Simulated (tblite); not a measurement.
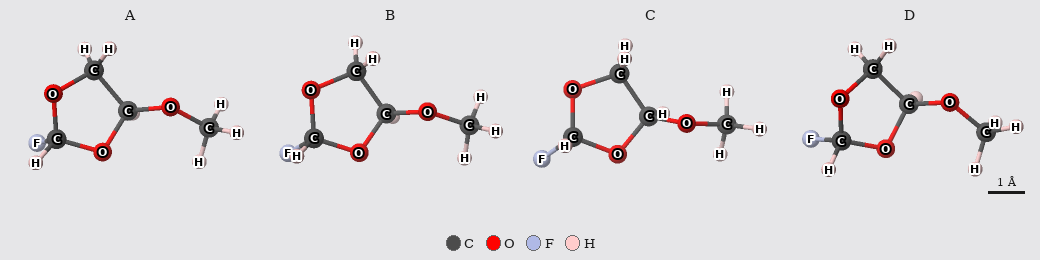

4 geometries from one relaxation of C$_{4}$H$_{7}$FO$_{3}$, in shuffled order. A ball-and-stick model, seen face on.

Theory: GFN2-xTB geometry optimisation, gas phase (tblite). 

Put them in the order of the run, from the start to the converged end.

Answer. C, B, A, D. They are steps 0, 24, 37, 68, at +18.4 kcal/mol, +5.74 kcal/mol, +2.06 kcal/mol relative to the last. The atom that moves furthest after the best rigid fit is an H atom (0.98 Å). Largest moves by element: H 0.98 Å, O 0.97 Å, F 0.66 Å, C 0.40 Å. Some distances before and after: C–O 1.391 → 1.429 Å, C–C 1.503 → 1.541 Å, C–O 1.390 → 1.364 Å, C–H 1.114 → 1.092 Å. Among the angles between lasting bonds that change: C–O–C 105.7° → 114.1°, O–C–H 112.5° → 105.9°, F–C–H 112.0° → 105.6°. Groups turn about C–O by about 60°, C–O by about 55°, C–O by about 50°. The energy falls by 18.4 kcal/mol in 68 geometry steps. Cost: 0.61 s on 1 thread of Arm Neoverse N1, on a shared host.
